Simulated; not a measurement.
C2H5ClGe

Input

```
basis:
  gaussian:
    orbitals: def2-TZVPD
crystal:
  periodic: [false, false, false]
  atoms:
    - {symbol: C, position_ang: [-0.226125, 1.165734, -0.174181]}
    - {symbol: C, position_ang: [1.088831, 1.730453, 0.332381]}
    - {symbol: Cl, position_ang: [1.603241, 1.659616, -2.827958]}
    - {symbol: Ge, position_ang: [2.570689, 2.199208, -0.918773]}
    - {symbol: H, position_ang: [-0.717143, 1.857996, -0.874276]}
    - {symbol: H, position_ang: [-0.928402, 0.965640, 0.651262]}
    - {symbol: H, position_ang: [-0.073939, 0.224231, -0.722770]}
    - {symbol: H, position_ang: [1.574642, 1.048651, 1.060184]}
    - {symbol: H, position_ang: [0.937786, 2.665977, 0.909318]}
hamiltonian:
  xc: {name: PBE0}
output: {forces: true, orbitals: {seedname: orbitals}}
```

Command:

```sh
dft run input.yaml --threads 2 --pin off --max-ram 4350MiB --events-out events.jsonl --progress --plain --runs-dir runs
```

Geometry: PBE0-D3(BJ)/def2-SVP.

The calculation used an electronic-structure code, isolated molecule in a Gaussian basis; Kohn-Sham density functional theory, functional PBE0.

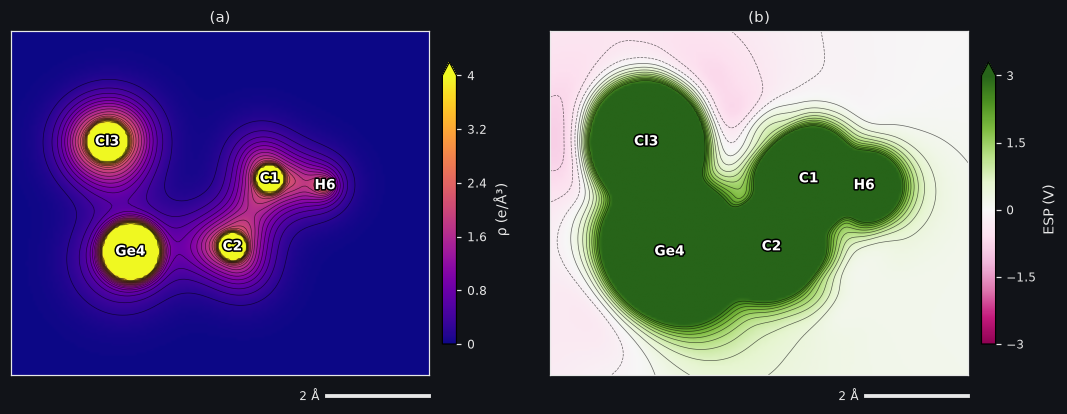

Figure 1. (a) electron density; (b) electrostatic potential on the plane of atoms C2, C1 and H6.

### Read the bonding off the picture.

The section cuts through C, Cl, Ge and H sites.
C–C (1.52 Å): ρ at the midpoint is about 1.7 e/Å³.
C–Ge (2.00 Å): ρ is about 0.84 e/Å³ halfway.
Ge–Cl (2.21 Å): the density is about 0.69 e/Å³ at the midpoint, with its minimum of 0.62 e/Å³ about 1.0 Å from Ge.
C–H (1.10 Å): ρ at the midpoint is about 1.9 e/Å³.
In this plane, outside the dense part of the molecule, the potential is most negative (−0.8 V) near Cl3.

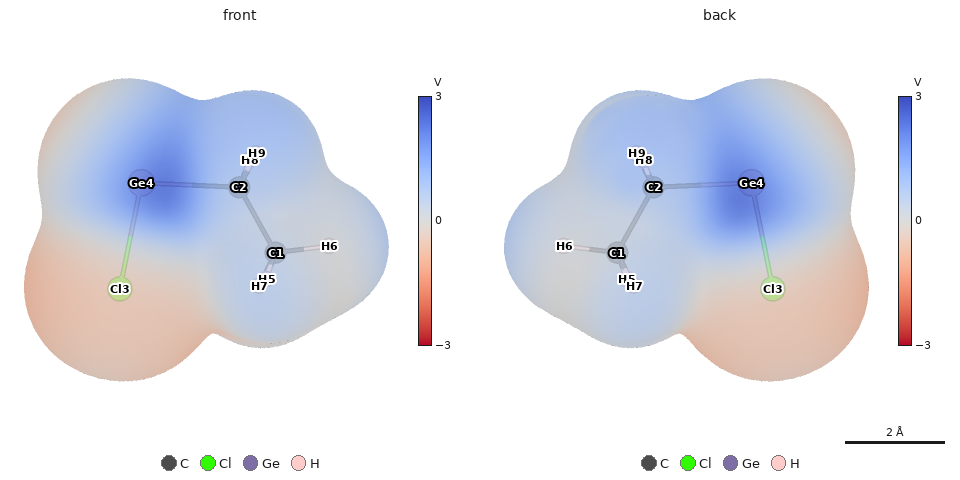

Figure 2. The electrostatic potential painted on the density surface at 0.002 e/bohr³, seen from the front and from behind; red is negative and blue positive.

### Which sites attract a positive test charge, and which a negative one?

A positive charge is drawn to the negative regions and a negative charge to the positive ones. The most negative region (about −0.8 V) lies over Cl3, the most positive (about +2.3 V) over Ge4.

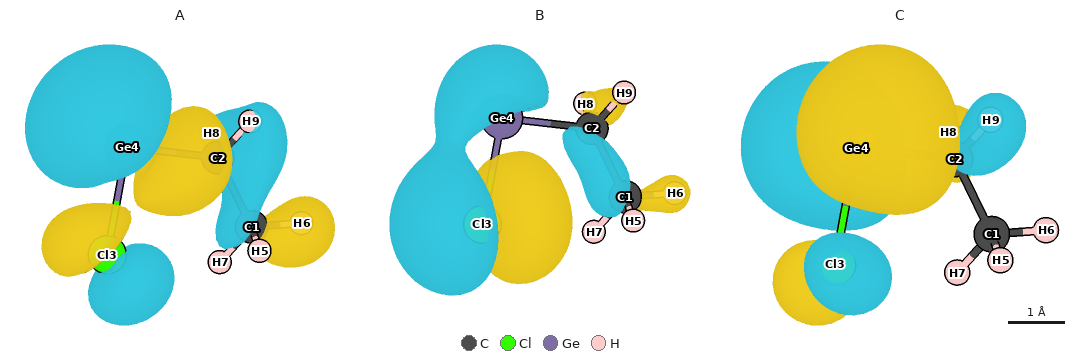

Figure 3. Three frontier orbitals at ±0.08 Å⁻³ᐟ² (yellow and cyan are the two phases), in no order.

### Order the three orbitals by energy and name them.

B is the HOMO−1 (−8.98 eV). It lies mainly on Cl3 (about 80 %) and Ge4 (about 15 %); largely a lone pair of Cl3. A is the HOMO (−6.72 eV). By Hirshfeld shares it lies mainly on Ge4 (about 55 %), C2 (about 20 %) and Cl3 (about 15 %). C is the LUMO (−2.58 eV). It lies mainly on Ge4 (about 80 %) and Cl3 (about 10 %).

### What is the HOMO–LUMO gap?

4.14 eV between the orbital energies.

Cost: the run behind this (9 atoms in its input) took 15 s of wall time on 2 threads of Arm Neoverse N1. The host was shared, and the program was a development build.
